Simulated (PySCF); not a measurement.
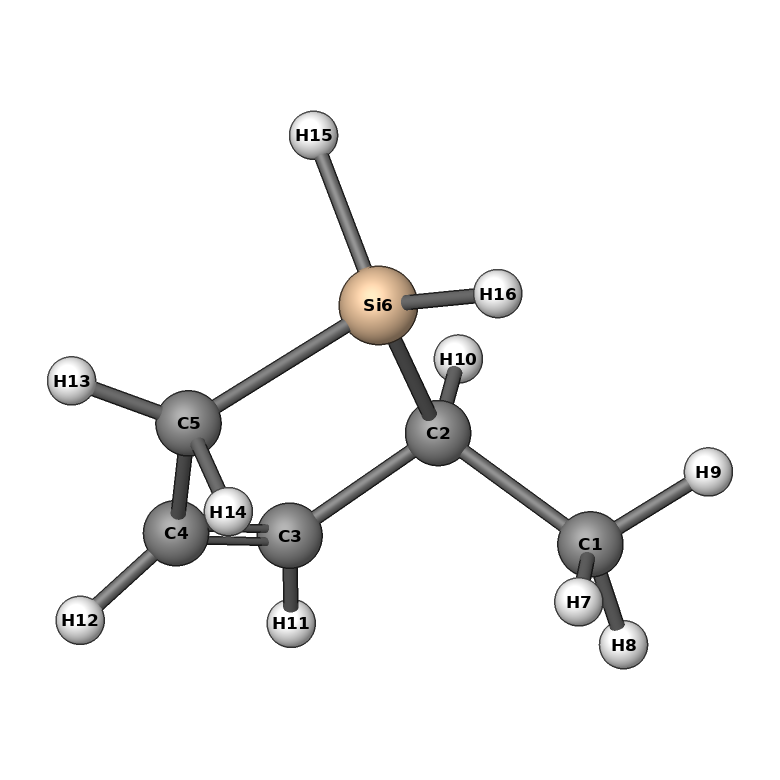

The questions are on isotropic NMR shieldings of the H atoms. Geometry: a frame of a GFN2-xTB molecular-dynamics simulation, not a minimum. Level of theory: GIAO PBE0/pcSseg-1 NMR shielding, non-relativistic, gas phase (PySCF 2.14.0).

Give the isotropic NMR shieldings of the H atoms atom by atom.

```tsv
atom	σ (ppm)
H7	30.80
H8	30.50
H9	28.63
H10	28.91
H11	26.18
H12	25.20
H13	29.06
H14	27.74
H15	25.79
H16	27.91
```

The PBE0/pcSseg-1 NMR shielding run behind this (16 atoms in its input) took 65 s on one thread (processor not recorded).
